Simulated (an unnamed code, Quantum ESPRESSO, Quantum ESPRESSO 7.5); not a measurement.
# SrO(001): dielectric constant from slabs in a field

Wanted: electronic and ionic screening from finite-field slabs, the first being SrO(001), 5 layers.

Main program and level: Quantum ESPRESSO 7.5; plane-wave DFT, PBE, GBRV ultrasoft pseudopotentials (geometry by the unnamed code with PAW datasets; geometry under PBE).

### Step 1. Set-up

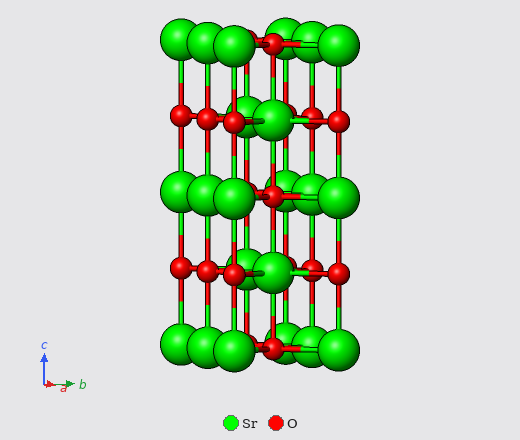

The starting structure, seen from the side, with the c axis up (strontium green, oxygen red). 2×1×1 cells are drawn. Some periodic images of atoms are drawn too.

The cell holds 10 atoms: 5 Sr and 5 O. Cell: a = 3.677 Å, b = 3.677 Å, c = 26.400 Å, α = 90.0°, β = 90.0°, γ = 90.0°. It derives from SrO. Vacuum lies along c.

### Step 2. Relaxation with the unnamed code, 5 layers

The geometry comes first, from a plane-wave PAW code, so that the later runs on this slab share one structure.

Contents of input.yaml:

```yaml
crystal:
  lattice:
    - [3.6769552622, 0.0, 0.0]
    - [0.0, 3.6769552622, 0.0]
    - [0.0, 0.0, 26.4]
  atoms:
    - { symbol: Sr, position: [0.0, 0.0, 0.303030303] }
    - { symbol: O, position: [0.5, 0.5, 0.303030303] }
    - { symbol: Sr, position: [0.5, 0.5, 0.4015151515] }
    - { symbol: O, position: [0.0, 0.0, 0.4015151515] }
    - { symbol: Sr, position: [0.0, 0.0, 0.5] }
    - { symbol: O, position: [0.5, 0.5, 0.5] }
    - { symbol: Sr, position: [0.5, 0.5, 0.5984848485] }
    - { symbol: O, position: [0.0, 0.0, 0.5984848485] }
    - { symbol: Sr, position: [0.0, 0.0, 0.696969697] }
    - { symbol: O, position: [0.5, 0.5, 0.696969697] }
kpoints:
  mp_grid: { grid: [6, 6, 1] }
hamiltonian:
  xc: pbe
scf:
  occupations: { method: fixed }
  convergence: { dr2_threshold: 1.0e-09 }
efield:
  axis: 3
  dipole_correction: true
  ramp_position: 0.97
  ramp_width: 0.04
relax:
  f_tol: 0.003
output:
  write_potential: true
  write_density: true
  volumetric_format: npy
```

Command:

```
dft run input.yaml --threads 8 --pin off --max-ram 16384MiB --backend cpu --events-out ev --progress --plain --runs-dir out
```

Numbers of over 12 decimals in the logs are rounded to 6 here.

The program printed:

```text
Engine: dft, aarch64-unknown-linux-gnu
Pseudopotentials: kind: paw
Pseudopotential: Sr, paw, valence charge 10, recommended cutoff 420 eV (normal), Sr.paw
Pseudopotential: O, paw, valence charge 6, recommended cutoff 420 eV (normal), O.paw
Functional definition: PBE
  parameter kappa = 0.804
  parameter beta = 0.066725
  exchange = pbe_x(kappa = kappa, mu = beta*pi^2/3)
  correlation = pbe_c(beta = beta)
Crystal: 10 atoms, lattice volume = 356.928 Å³
Basis set: ecut = 420 eV, 6977 PW (Γ), exchange–correlation on 50×50×360 points (8 copies of the dense FFT grid, shifted against one another)
Bands: 50, of which v1, the nominal top of the filled ones, is band 40 counted from 1 (39 counted from 0)
Symmetry: 8 space group operations
k-points: 10 of 36
Non-local potential: Sr, projectors of the file, l = 0: 3, l = 1: 2, l = 2: 2
Non-local potential: O, projectors of the file, l = 0: 2, l = 1: 2, l = 2: 1
PAW form: soft (Blöchl's): semilocal exchange-correlation on the pseudo side does not see the compensation charge
PAW one-centre angular grid: Sr, 110 points (default); XC on 64 Gauss nodes
PAW one-centre angular grid: O, 110 points (default); XC on 64 Gauss nodes
Initial density: superposition of atomic densities (neutral atoms: chi_scale 0, normalization atom), corrected by the library's trained network
Initial wavefunctions: pseudopotential atomic-orbital guess
Functional: x = pbe(κ = 0.804, μ = 0.219515), c = pbe(β = 0.066725)
SCF iter   1: F=—  HF=-20572.237699 eV  |F-HF|=—  |Δ(HF+E_count)|=         —  Δρ=6.98e-4  dr2=3.31e-3  ethr=1.77e-3  p=0.000 e·Å  D=1.27e-4 V/Å  ΔV_dip=-0.00 eV  dr2_dipole=9.39e-8  V_vac-E_F(+/−)=3.57/3.58 eV  ⟨swp⟩=6.4  Hψ=2424  notcnv=0  defer=67
efield: sawtooth ramp at fractional position 0.9700 (set: `efield.ramp_position`, or a place that a band, a saddle search or an elastic batch's reference lends), width 0.0400; the density the first Hamiltonian is built on has a dipole p = 0.000 e·Å; the dipole correction subtracts the counter field D = 1.27e-4 V/Å, which shifts the + side's vacuum level by -0.00 eV against the − side's; the planar-averaged density in the ramp window peaks in size at 5.8e-6 e/Å³
preconditioner: auto → Resta (q_TF=auto, 2.126 Å⁻¹)  ε∞=2.3  [insulator: Δε(μ)=2.581 eV  Ē_g=14.216 eV  n_scr=60 (ndim 8)  ℏωp=16.4 eV  f_vac=0.479  ε∞_Penn≈2.3  vacuum switching on, ρ_ref=1.5e-2 e/Å³]
SCF iter   2: F=—  HF=-20572.241657 eV  |F-HF|=—  |Δ(HF+E_count)|=   3.96e-3  Δρ=5.03e-4  dr2=9.06e-4  ethr=4.13e-6  p=0.000 e·Å  D=2.69e-5 V/Å  ΔV_dip=-0.00 eV  dr2_dipole=2.49e-11  V_vac-E_F(+/−)=3.66/3.66 eV  ⟨swp⟩=4.2  Hψ=1316  notcnv=0  defer=80
density mixer auto → msr1: gapped (density of states about μ 0.02 of a free-electron gas's, 60 screened modes)
SCF iter   3: F=—  HF=-20572.242069 eV  |F-HF|=—  |Δ(HF+E_count)|=   4.13e-4  Δρ=3.20e-4  dr2=3.43e-4  ethr=1.13e-6  p=0.000 e·Å  D=5.84e-6 V/Å  ΔV_dip=-0.00 eV  dr2_dipole=6.60e-10  V_vac-E_F(+/−)=3.71/3.71 eV  ⟨swp⟩=3.0  Hψ=834  notcnv=0  defer=80
SCF iter   4: F=—  HF=-20572.242198 eV  |F-HF|=—  |Δ(HF+E_count)|=   1.29e-4  Δρ=7.10e-5  dr2=2.08e-5  ethr=4.28e-7  p=-0.000 e·Å  D=-1.28e-6 V/Å  ΔV_dip=0.00 eV  dr2_dipole=5.75e-10  V_vac-E_F(+/−)=3.73/3.73 eV  ⟨swp⟩=3.0  Hψ=653  notcnv=0  defer=79
SCF iter   5: F=—  HF=-20572.242235 eV  |F-HF|=—  |Δ(HF+E_count)|=   3.72e-5  Δρ=2.42e-5  dr2=1.48e-6  ethr=2.59e-8  p=0.000 e·Å  D=1.76e-6 V/Å  ΔV_dip=-0.00 eV  dr2_dipole=9.43e-12  V_vac-E_F(+/−)=3.74/3.74 eV  ⟨swp⟩=3.6  Hψ=878  notcnv=0  defer=79
SCF iter   6: F=—  HF=-20572.241730 eV  |F-HF|=—  |Δ(HF+E_count)|=   5.06e-4  Δρ=2.23e-5  dr2=1.67e-6  ethr=1.86e-9  p=0.000 e·Å  D=1.00e-6 V/Å  ΔV_dip=-0.00 eV  dr2_dipole=1.01e-11  V_vac-E_F(+/−)=3.74/3.74 eV  ⟨swp⟩=2.0  Hψ=834  notcnv=0  defer=78
SCF iter   7: F=—  HF=-20572.241729 eV  |F-HF|=—  |Δ(HF+E_count)|=   1.81e-7  Δρ=3.29e-6  dr2=3.65e-8  ethr=1.86e-9  p=0.000 e·Å  D=1.29e-6 V/Å  ΔV_dip=-0.00 eV  dr2_dipole=3.57e-12  V_vac-E_F(+/−)=3.74/3.74 eV  ⟨swp⟩=2.0  Hψ=790  notcnv=0  defer=78
SCF iter   8: F=—  HF=-20572.241729 eV  |F-HF|=—  |Δ(HF+E_count)|=   3.43e-8  Δρ=1.59e-6  dr2=7.74e-9  ethr=4.56e-11  p=0.000 e·Å  D=2.01e-6 V/Å  ΔV_dip=-0.00 eV  dr2_dipole=2.84e-13  V_vac-E_F(+/−)=3.74/3.74 eV  ⟨swp⟩=2.1  Hψ=769  notcnv=0  defer=78
SCF iter   9: F=—  HF=-20572.241729 eV  |F-HF|=—  |Δ(HF+E_count)|=   1.75e-9  Δρ=9.89e-7  dr2=3.58e-9  ethr=9.68e-12  p=0.000 e·Å  D=1.92e-6 V/Å  ΔV_dip=-0.00 eV  dr2_dipole=4.11e-14  V_vac-E_F(+/−)=3.74/3.74 eV  ⟨swp⟩=2.0  Hψ=790  notcnv=0  defer=78
SCF iter  10: F=-20572.241729 eV  HF=-20572.241729 eV  |F-HF|=2.73e-10  |Δ(HF+E_count)|=  2.58e-10  Δρ=3.48e-7  dr2=4.49e-10  ethr=1.25e-12  p=0.000 e·Å  D=1.87e-6 V/Å  ΔV_dip=-0.00 eV  dr2_dipole=2.37e-15  V_vac-E_F(+/−)=3.74/3.74 eV  ⟨swp⟩=6.9  Hψ=3018  notcnv=0
SCF 1 converged in 10 iterations: F = -20572.241729 eV  dr2 = 4.49e-10
  greatest PAW one-centre occupation: 0.987 electrons in one spin orbital (limit 2), on the Sr atom at site 2 (counted from 0), in its partial waves of l = 0
relax step   1: F+E_penalty+E_count = -20572.24172942 eV  Δ(F+E_penalty+E_count) = +0.000e0 eV  max|allowed force component| = 3.948e-1 eV/Å  Δτ_max = 0.0000 Å  (10 SCF iters, accepted)
Initial density: handed on by an earlier stage of this run
Initial wavefunctions: those handed on with the density
iter 1 solved again at ethr=1.04e-3 eV; its pass at ethr=3.10e-3 eV (dr2=8.33e-1 eV) is discarded
SCF iter   1: F=—  HF=-20572.377417 eV  |F-HF|=—  |Δ(HF+E_count)|=         —  Δρ=7.79e-3  dr2=8.58e-1  ethr=1.04e-3  p=-0.000 e·Å  D=-7.44e-7 V/Å  ΔV_dip=0.00 eV  dr2_dipole=2.46e-11  V_vac-E_F(+/−)=3.90/3.90 eV  ⟨swp⟩=1.0  Hψ=1847  notcnv=0  defer=62
efield: sawtooth ramp at fractional position 0.9700 (set: `efield.ramp_position`, or a place that a band, a saddle search or an elastic batch's reference lends), width 0.0400; the density the first Hamiltonian is built on has a dipole p = -0.000 e·Å; the dipole correction subtracts the counter field D = -7.44e-7 V/Å, which shifts the + side's vacuum level by +0.00 eV against the − side's; the planar-averaged density in the ramp window peaks in size at 2.0e-6 e/Å³
preconditioner: auto → Resta (q_TF=auto, 2.126 Å⁻¹)  ε∞=2.4  [insulator: Δε(μ)=2.586 eV  Ē_g=14.098 eV  n_scr=60 (ndim 8)  ℏωp=16.4 eV  f_vac=0.480  ε∞_Penn≈2.4  vacuum switching on, ρ_ref=1.4e-2 e/Å³]
[...]
SCF iter  11: F=-20572.281429 eV  HF=-20572.281429 eV  |F-HF|=5.09e-11  |Δ(HF+E_count)|=   1.02e-9  Δρ=3.65e-7  dr2=3.41e-10  ethr=1.25e-12  p=-0.000 e·Å  D=-6.24e-7 V/Å  ΔV_dip=0.00 eV  dr2_dipole=2.50e-17  V_vac-E_F(+/−)=3.61/3.61 eV  ⟨swp⟩=8.0  Hψ=3021  notcnv=0
SCF 3 converged in 11 iterations: F = -20572.281429 eV  dr2 = 3.41e-10
relax step   3: F+E_penalty+E_count = -20572.28142910 eV  Δ(F+E_penalty+E_count) = -3.970e-2 eV  max|allowed force component| = 1.299e-1 eV/Å  Δτ_max = 0.0942 Å  (11 SCF iters, accepted)
[...]
relax step   4: F+E_penalty+E_count = -20572.28295543 eV  Δ(F+E_penalty+E_count) = -1.526e-3 eV  max|allowed force component| = 1.371e-2 eV/Å  Δτ_max = 0.0156 Å  (8 SCF iters, accepted)
SCF iter   1: F=—  HF=-20572.283553 eV  |F-HF|=—  |Δ(HF+E_count)|=         —  Δρ=9.23e-5  dr2=1.10e-4  ethr=1.88e-7  p=-0.000 e·Å  D=-2.67e-7 V/Å  ΔV_dip=0.00 eV  dr2_dipole=1.11e-14  V_vac-E_F(+/−)=3.60/3.60 eV  ⟨swp⟩=3.7  Hψ=1165  notcnv=0  defer=80
efield: sawtooth ramp at fractional position 0.9700 (set: `efield.ramp_position`, or a place that a band, a saddle search or an elastic batch's reference lends), width 0.0400; the density the first Hamiltonian is built on has a dipole p = -0.000 e·Å; the dipole correction subtracts the counter field D = -2.67e-7 V/Å, which shifts the + side's vacuum level by +0.00 eV against the − side's; the planar-averaged density in the ramp window peaks in size at 3.5e-6 e/Å³
preconditioner: auto → Resta (q_TF=auto, 2.126 Å⁻¹)  ε∞=2.4  [insulator: Δε(μ)=2.474 eV  Ē_g=14.003 eV  n_scr=60 (ndim 8)  ℏωp=16.4 eV  f_vac=0.484  ε∞_Penn≈2.4  vacuum switching on, ρ_ref=1.4e-2 e/Å³]
SCF iter   2: F=—  HF=-20572.283516 eV  |F-HF|=—  |Δ(HF+E_count)|=   3.69e-5  Δρ=3.99e-5  dr2=1.06e-5  ethr=1.38e-7  p=-0.000 e·Å  D=-2.42e-7 V/Å  ΔV_dip=0.00 eV  dr2_dipole=8.64e-15  V_vac-E_F(+/−)=3.60/3.60 eV  ⟨swp⟩=2.0  Hψ=735  notcnv=0  defer=67  κ⁻¹=1.0e0(r=1)
density mixer auto → broyden: gapped, where msr1 would fit the directions that read negative (density of states about μ 0.03 of a free-electron gas's, 60 screened modes)
SCF iter   3: F=—  HF=-20572.283510 eV  |F-HF|=—  |Δ(HF+E_count)|=   6.20e-6  Δρ=1.91e-5  dr2=1.21e-6  ethr=1.33e-8  p=-0.000 e·Å  D=-2.09e-7 V/Å  ΔV_dip=0.00 eV  dr2_dipole=1.19e-14  V_vac-E_F(+/−)=3.60/3.60 eV  ⟨swp⟩=2.0  Hψ=617  notcnv=0  defer=49  κ⁻¹=5.8e-2(r=2)
SCF iter   4: F=—  HF=-20572.282986 eV  |F-HF|=—  |Δ(HF+E_count)|=   5.24e-4  Δρ=9.63e-6  dr2=3.03e-7  ethr=1.51e-9  p=-0.000 e·Å  D=-2.33e-7 V/Å  ΔV_dip=0.00 eV  dr2_dipole=9.76e-16  V_vac-E_F(+/−)=3.60/3.60 eV  ⟨swp⟩=2.0  Hψ=699  notcnv=0  defer=44  κ⁻¹=7.9e-3(r=3)
SCF iter   5: F=—  HF=-20572.282986 eV  |F-HF|=—  |Δ(HF+E_count)|=   1.84e-8  Δρ=2.30e-6  dr2=1.44e-8  ethr=3.79e-10  p=-0.000 e·Å  D=-2.46e-7 V/Å  ΔV_dip=0.00 eV  dr2_dipole=2.74e-17  V_vac-E_F(+/−)=3.60/3.60 eV  ⟨swp⟩=2.0  Hψ=741  notcnv=0  defer=44  κ⁻¹=2.8e-4(r=4)
SCF iter   6: F=—  HF=-20572.282986 eV  |F-HF|=—  |Δ(HF+E_count)|=   5.50e-9  Δρ=8.68e-7  dr2=2.46e-9  ethr=1.79e-11  p=-0.000 e·Å  D=-2.44e-7 V/Å  ΔV_dip=0.00 eV  dr2_dipole=7.29e-16  V_vac-E_F(+/−)=3.60/3.60 eV  ⟨swp⟩=2.0  Hψ=786  notcnv=0  defer=44  κ⁻¹=1.0e-4(r=5)
SCF iter   7: F=-20572.282986 eV  HF=-20572.282986 eV  |F-HF|=2.07e-10  |Δ(HF+E_count)|=  5.35e-10  Δρ=3.38e-7  dr2=3.29e-10  ethr=1.25e-12  p=-0.000 e·Å  D=-2.38e-7 V/Å  ΔV_dip=0.00 eV  dr2_dipole=7.43e-17  V_vac-E_F(+/−)=3.60/3.60 eV  ⟨swp⟩=8.0  Hψ=3044  notcnv=0
SCF 5 converged in 7 iterations: F = -20572.282986 eV  dr2 = 3.29e-10
relax step   5: F+E_penalty+E_count = -20572.28298606 eV  Δ(F+E_penalty+E_count) = -3.062e-5 eV  max|allowed force component| = 5.983e-4 eV/Å  Δτ_max = 0.0015 Å  (7 SCF iters, accepted)
NSCF: frozen V_eff on 10 k-points
the band table was solved once a step of the walk had ended and its energy, with any forces and stress, was formed, with the checks that follow a solve (3031 applications of the Hamiltonian). They found nothing against the state; the energy, forces and stress were not computed again (output.eigenvalues in the input reference)
WARN: The output density's exchange-correlation potential varies sharply where the density is thin. Do not read a vacuum level from v_tot or v_xc, or from such a field of the output density. On a cell that repeats whose density bears no net charge and no dipole along the vacuum's axis use v_es (v_loc + v_h of the components); under efield.dipole_correction with no amplitude use v_es + v_field, which holds any externa [...]
SCF converged after 7 iterations
Stability not checked: this state was not tested for a lower state beside it, because the mixer in use, unlike msr1, does not test its closes by its own steps (another_mixer; see scf.mixing.algorithm and scf.lower_state_search)
Free energy (F): -20572.282986 eV
Harris-Foulkes:  -20572.282986 eV  (|F-HF|=2.07e-10)
Internal energy: -20572.282986 eV  (E = F + TS)
E sigma→0 (E₀):  -20572.282986 eV
Fermi energy:    1.983345 eV
Dipole field:    D = -0.000000 V/Å  (p = -0.000000 e·Å, saw-weighted, corrected)
Work function:   Φ+ = 3.6006 eV   Φ− = 3.6007 eV
Levels:          The Fermi level and band energies are counted from a zero that moves with the ramp; work functions are not
--- Per-component energies (eV) ---
  E_band       = -783.967732
  E_kinetic    = 2106.538218
  E_local      = -55226.613234  (includes V_loc(G=0)·N_el)
  E_nonlocal   = 1249.665719
  E_hartree    = 26378.451126
  E_xc         = -1243.929494
  E_vxc        = -1291.817433  (∫ρ·V_xc dr)
  E_paw        = -14261.034862  (= ΣΔE_a)
  E_vpaw       = -378.655292  (= ΣTr[D̂ρ^β])
  E_aug_tail   = 0.011921  (compensation charges beyond the density's cutoff)
  E_efield     = 0.000000  (sawtooth field / dipole correction)
  E_vefield    = 0.000005  (∫n·V_field dr)
  E_ewald      = 20424.627621
  E_smearing   = -0.000000  (= −TS)
  E_closure    = -0.000000  (closes the sum)
  Σ components = -20572.282986   (vs F -20572.282986, Δ=0.00e0)
--- Forces (eV/Å), atoms counted from 1 ---
  atom   1  Sr     0.00000000     0.00000000     0.00057062
  atom   2  O      0.00000000     0.00000000     0.00059800
  atom   3  Sr    -0.00000000     0.00000000    -0.00041179
  atom   4  O     -0.00000000    -0.00000000    -0.00049151
  atom   5  Sr     0.00000000     0.00000000     0.00000080
  atom   6  O     -0.00000000    -0.00000000    -0.00000042
  atom   7  Sr     0.00000000     0.00000000     0.00041082
  atom   8  O      0.00000000     0.00000000     0.00049189
  atom   9  Sr    -0.00000000     0.00000000    -0.00057002
  atom  10  O     -0.00000000    -0.00000000    -0.00059830
  max |Σ_I F_I| component: 9.77e-8 eV/Å
--- Band table (eV; the first three rows and the last of 10) ---
  k-point 0: bands = [... 36 lower, 1.9736, 1.9736, 1.9833, 1.9833, 4.4586, 4.5609, 5.2583, 5.6598, ... 6 higher]
  k-point 1: bands = [... 36 lower, 1.5285, 1.6963, 1.7190, 1.7268, 4.7996, 4.8710, 5.9421, 6.0721, ... 6 higher]
  k-point 2: bands = [... 36 lower, 1.2652, 1.2717, 1.3650, 1.5688, 5.6567, 5.7009, 7.0051, 7.5087, ... 6 higher]
  k-point 9: bands = [... 36 lower, 1.7124, 1.7788, 1.7788, 1.8921, 5.4738, 5.4738, 6.3310, 6.3310, ... 6 higher]
--- Relaxed structure (5 steps of the walk, 4 accepted, 0 SCFs on fresh bases) ---
  F+E_penalty+E_count = -20572.28298606 eV   max|allowed force component| = 5.983e-4 eV/Å
  atoms:
    - { symbol: Sr, position: [2.33392739846384e-18, 0, 0.304703] }
    - { symbol: O, position: [0.500000, 0.500000, 0.306844] }
    - { symbol: Sr, position: [0.500000, 0.500000, 0.401542] }
    - { symbol: O, position: [-1.164853427198787e-18, 0, 0.400680] }
    - { symbol: Sr, position: [0, 0, 0.500000] }
    - { symbol: O, position: [0.500000, 0.500000, 0.500000] }
    - { symbol: Sr, position: [0.500000, 0.500000, 0.598458] }
    - { symbol: O, position: [1.1648488509029147e-18, 0, 0.599320] }
    - { symbol: Sr, position: [-2.3339281167719673e-18, 0, 0.695297] }
    - { symbol: O, position: [0.500000, 0.500000, 0.693156] }
```

The job ended after 22 s (8 threads of Arm Neoverse N1, shared host; peak memory 0.95 GiB; 2.6 min of CPU time).

The steps of the relaxation:

```
step  energy less that of the first step (eV)  largest force component (eV/Å)
   1                                   0.0000                          0.3948
   2                                   0.1249                          0.9527
   3                                  -0.0397                          0.1299
   4                                  -0.0412                          0.0137
   5                                  -0.0413                          0.0006
```

Relaxation step 2 was tried and not accepted.

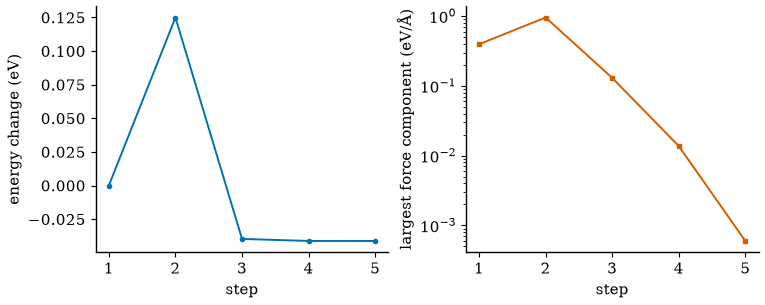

Energy and largest force along the relaxation.

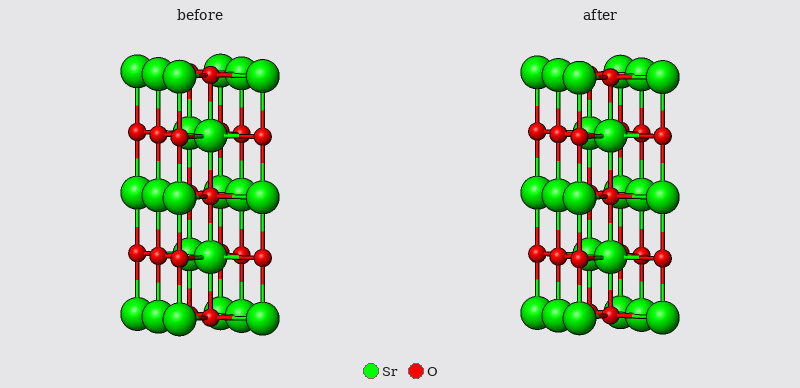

Before and after, at one scale.

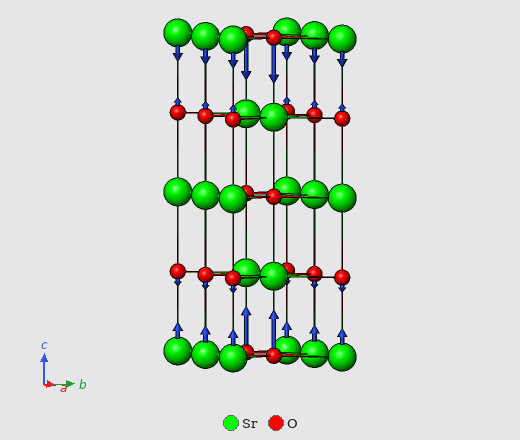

Displacements in the relaxation, exaggerated; the longest in the cell stands for 0.10 Å. 2×1×1 cells are drawn. Some periodic images of atoms are drawn too.

The atoms that moved most (Å):

```
atom     dx     dy      dz  length
  O2  0.000  0.000   0.101   0.101
 O10  0.000  0.000  -0.101   0.101
 Sr9  0.000  0.000  -0.044   0.044
 Sr1  0.000  0.000   0.044   0.044
  O4  0.000  0.000  -0.022   0.022
  O8  0.000  0.000   0.022   0.022
```

The relaxed structure:

```cif
data_structure
_symmetry_space_group_name_H-M 'P 1'
_symmetry_Int_Tables_number 1
_cell_length_a 3.6770
_cell_length_b 3.6770
_cell_length_c 26.4000
_cell_angle_alpha 90.000
_cell_angle_beta 90.000
_cell_angle_gamma 90.000
_cell_volume 356.93
loop_
_atom_site_label
_atom_site_type_symbol
_atom_site_fract_x
_atom_site_fract_y
_atom_site_fract_z
_atom_site_occupancy
Sr1 Sr 0.00000 0.00000 0.30470 1
O2 O 0.50000 0.50000 0.30684 1
Sr3 Sr 0.50000 0.50000 0.40154 1
O4 O 0.00000 0.00000 0.40068 1
Sr5 Sr 0.00000 0.00000 0.50000 1
O6 O 0.50000 0.50000 0.50000 1
Sr7 Sr 0.50000 0.50000 0.59846 1
O8 O 0.00000 0.00000 0.59932 1
Sr9 Sr 0.00000 0.00000 0.69530 1
O10 O 0.50000 0.50000 0.69316 1
```

The relaxation lowers the energy by 4 meV an atom.

Numbers from this step:

* free energy: -20572.2830 eV
* gap by band count: 2.475 eV
* symmetry operations: 8
* dipole along the normal: -4.53e-7 e·Å
* valence top, on the run's zero: 1.983 eV
* vacuum level at the upper face over the valence top of the mesh: 3.601 eV
* vacuum level at the lower face over the valence top of the mesh: 3.601 eV

(Continued in part 2 of 7.)

[Logs are printed without paths, hosts, clocks, repeated set-up lines and the standing remarks that a program may print on its own settings, such as how far it seeks lower states.]

[Hosts, paths, dates, database ids (printed as entryN), source tags and the programs' standing remarks are cut or masked in the printed files.]

[Maps of the electrostatic potential energy from the unnamed code leave out the sawtooth potential of an applied field or a dipole correction, so their vacuum need not be flat; planar profiles and work functions include it.]
